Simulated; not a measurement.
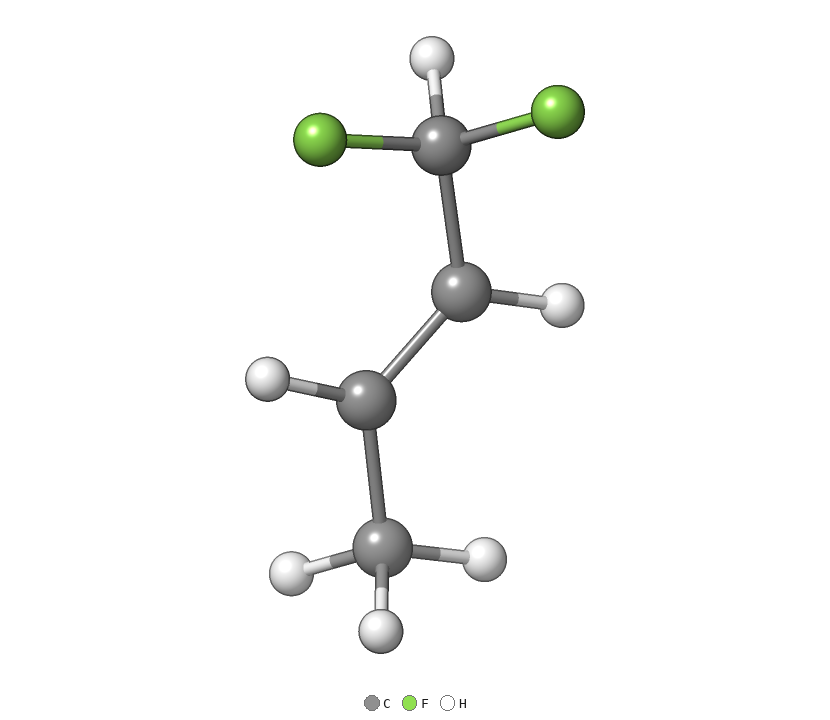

Computed geometry: PBE-D4/def2-SVP optimisation. No frequency run is at hand to confirm it as a minimum.

Draw it as a skeletal formula.

SMILES: C/C=C/C(F)F

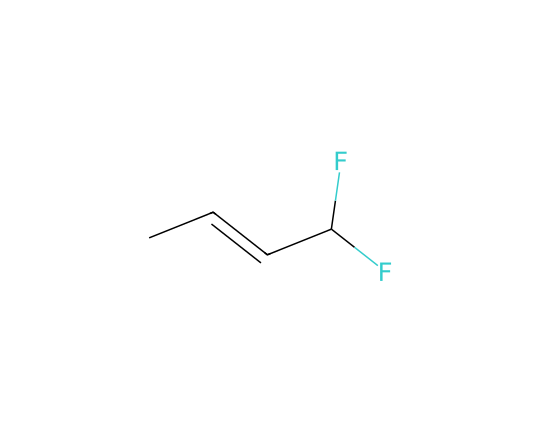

The run behind this (12 atoms in its input) took 9 s on 4 threads of Arm Neoverse V1. The host was shared with other jobs. The program was a development build.
